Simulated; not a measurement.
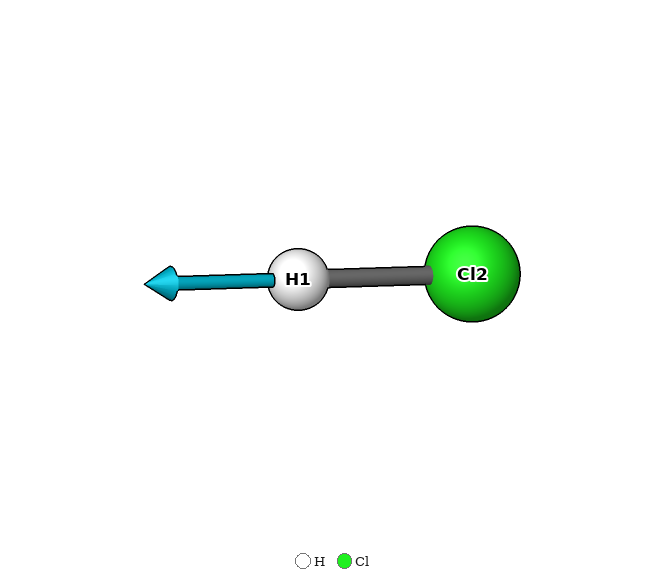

The arrows show one normal mode. Harmonic vibrations computed with RKS PBE0-D4/def2-TZVP at a stationary point of the same level.

Q: What kind of motion is it?

A: Mostly Cl–H stretching.

Q: At what wavenumber does it lie?

A: 2997 cm⁻¹; it is mode 1 of 1 counted from the lowest.

The PBE0-D4/def2-TZVP vibrational analysis behind this (2 atoms in its input) needed 1.1 s of wall time on 4 threads of AMD EPYC 7R13. The host was shared, and the program was a development build.
